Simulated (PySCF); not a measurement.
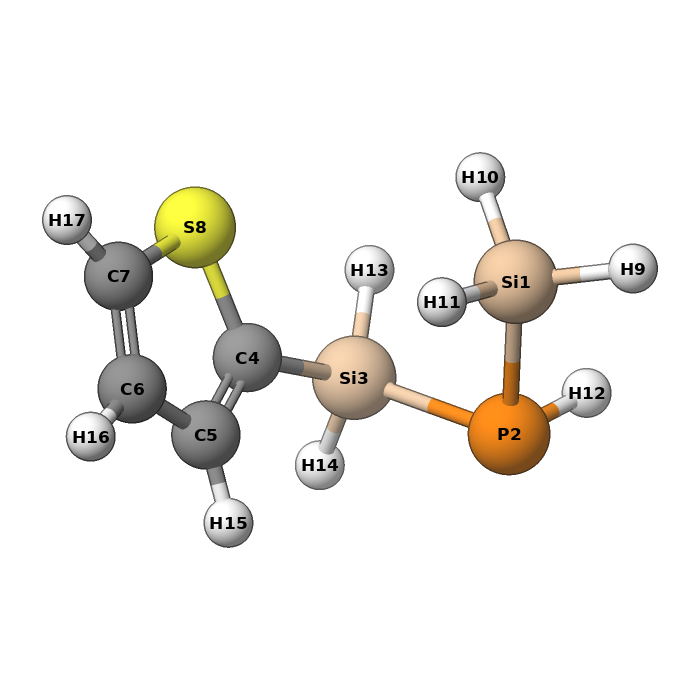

Computed geometry: PBE0-D3(BJ)/def2-SVP optimisation. No frequency run is at hand to confirm it as a minimum. Method: B3LYP/pcJ-1 indirect spin-spin coupling, non-relativistic, gas phase (PySCF 2.14.0). Isotopes: 13C, 1H, 31P, 33S, 29Si.

Give the spin–spin coupling constants of these pairs, with the number of bonds between them: P2/Si3, Si3/C4, Si3/H13, P2/H9, Si1/C4.

| pair | bonds apart | J (Hz) |
| --- | --- | --- |
| P2, Si3 | 1 | 63.6 |
| Si3, C4 | 1 | −71.6 |
| Si3, H13 | 1 | −224.1 |
| P2, H9 | 2 | 24.4 |
| Si1, C4 | 3 | −1.5 |

Time and hardware: the B3LYP/pcJ-1 indirect spin-spin coupling run behind this (17 atoms in its input) took 5.6 min (wall time) on one thread of Arm Neoverse N1, with a peak memory of 1.6 GiB. The host was shared with other jobs.
